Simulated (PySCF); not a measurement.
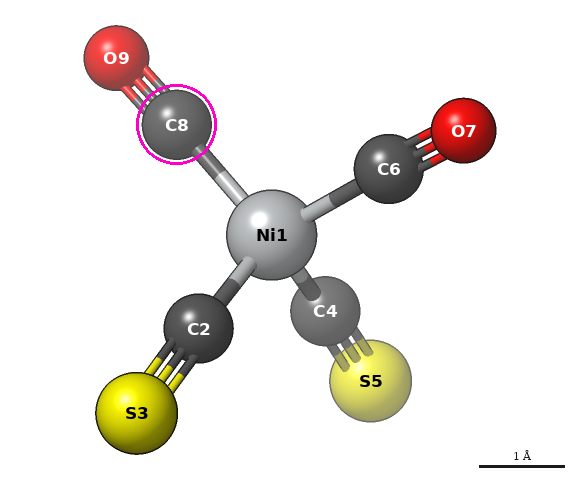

Orthographic view. Depth is shown by fading: the farther an atom, the more it takes the colour of the background. Charge 0, singlet. The computed structure is the end point of a PBE0-D3(BJ)/def2-SVP optimisation. No frequency run is at hand to confirm it as a minimum.

Name the neighbours of the circled atom.

The circled atom is C8; it is bonded to Ni1, O9.

Of Ni1 and C4, which is nearer the viewer?

Ni1; the bond to C4 points away from the viewer, so it looks shorter than its 1.79 Å.

What is the shortest path along bonds from the circled atom to S3?

C8–Ni1–C2–S3, 3 bonds; through space the two are 4.32 Å apart.

Which atom is nearest the viewer?

S3, 2.0 Å in front of the mean position.

Time and hardware: the PBE0-D3(BJ)/def2-SVP geometry optimisation behind this (9 atoms in its input) needed 4 min of wall time on one thread of Arm Neoverse N1, with a peak memory of 0.63 GiB. The host was shared with other jobs, which can slow a run.
